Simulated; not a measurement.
## Run report: BSiHBrCl, single-point calculation

System: BSiHBrCl.
Method: CCSD(T)/6-31G*, RHF.

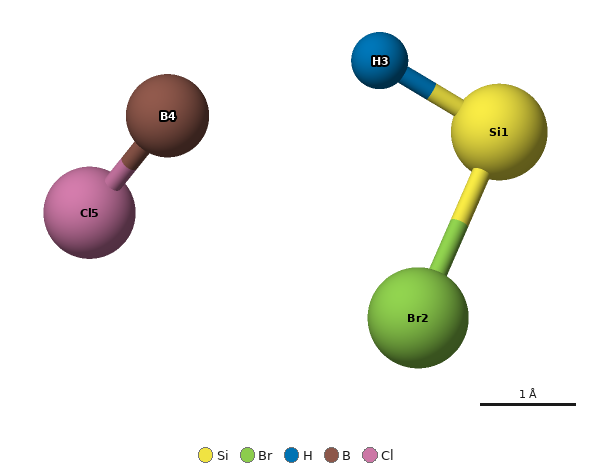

**Figure 1.** The structure (ball-and-stick view, seen at a tilt; atoms are numbered from 1 in the order of the input). Bond lengths as drawn: Br–Si 2.28 Å, B–Cl 1.58 Å and H–Si 1.48 Å.

## The input
```yaml
crystal:
  periodic: [false, false, false]
  atoms:
    - {symbol: Si, position_ang: [0.826320, 1.226030, 1.551180]}
    - {symbol: Br, position_ang: [1.955890, 0.580970, -0.319450]}
    - {symbol: H, position_ang: [-0.261480, 0.240200, 1.356550]}
    - {symbol: B, position_ang: [-0.945320, -1.170750, -0.408720]}
    - {symbol: Cl, position_ang: [-1.258940, -0.619420, -1.854610]}
basis:
  gaussian: {orbitals: "6-31G*"}
scf: {omitted_lower_state_checks: [cluster_reference, increment]}
correlation: {method: ccsd_t, frozen_orbitals: {B: 1, Br: 9, Cl: 5, H: 0, Si: 5}}
```

Run as:
```bash
dft run run.yaml --threads 1 --pin off --max-ram 2610MiB --events-out events.jsonl --progress --plain --runs-dir runs
```

## Output
```
Functional definition: HF
  name "HF"
  exchange = exact_x
  correlation = 0
these checks for a lower state are left out or cut short: cluster_reference, increment
836 factors; integrals over basis functions are off by at most 6.4e-4 eV
mean field evaluation 1: about -91039.4952 eV, gradient 1.4e1 eV
mean field evaluation 2: about -91039.6041 eV, gradient 1.5e1 eV
mean field evaluation 4: about -91040.5674 eV, gradient 2.2e0 eV
mean field evaluation 8: about -91040.5973 eV, gradient 1.8e-1 eV
mean field evaluation 16: about -91027.9322 eV, gradient 2.4e1 eV
mean field evaluation 32: about -91040.3005 eV, gradient 6.3e0 eV
mean field -91040.59768969 eV, -3345.6802555628 hartree, gradient 1.8e-6 eV, S^2 0.000000; 2 other end points of the search recorded, 0 dependent functions left out; unrestricted orbitals would lower it
20 core orbitals not correlated: weight in the atoms' cores, before any rotation towards them, 1.000 or more for the frozen orbitals, at most 0.000 for the correlated occupied ones
reference -91040.59768969 eV, -3345.6802555628 hartree; 16, 16 occupied and 54, 54 virtual orbitals, 836 factors
second order -14.35486156 eV of doubles, -0.00000000 eV of singles
cycle   1  -14.91471150 eV  change   -5.6e-1 eV  update   1.1e-1
cycle   2  -15.41443425 eV  change   -5.0e-1 eV  update   4.1e-2
cycle   3  -15.50836084 eV  change   -9.4e-2 eV  update   2.0e-2
cycle   4  -15.49204200 eV  change    1.6e-2 eV  update   5.9e-3
cycle   5  -15.49662414 eV  change   -4.6e-3 eV  update   1.9e-3
cycle   6  -15.49689175 eV  change   -2.7e-4 eV  update   7.0e-4
cycle   7  -15.49648340 eV  change    4.1e-4 eV  update   3.0e-4
cycle   8  -15.49661009 eV  change   -1.3e-4 eV  update   1.3e-4
cycle   9  -15.49664982 eV  change   -4.0e-5 eV  update   5.3e-5
cycle  10  -15.49659030 eV  change    6.0e-5 eV  update   2.4e-5
cycle  11  -15.49660246 eV  change   -1.2e-5 eV  update   1.2e-5
perturbative correction -0.40875809 eV, -0.0150215826 hartree
Total energy: -91056.50305025 eV, -3346.2647667820 hartree
Checks for a lower state left out: cluster_reference, increment
```

## Results in brief

```tsv
quantity	value
outcome	converged
total energy	−3346.264767 hartree
SCF energy	−3345.680256 hartree
MP2 energy	−3346.207787 hartree
CCSD energy	−3346.249745 hartree
correlation energy	−0.584511 hartree
(T) correction	−0.015022 hartree
basis functions	90
T1 diagnostic	0.014
SCF solution under orbital rotations	stable within restricted orbitals
hardware	1 thread of Intel Xeon @ 2.50GHz (Skylake/Cascade Lake), 189 GiB of memory available, shared host
wall time	21 s
peak memory	0.26 GiB
```
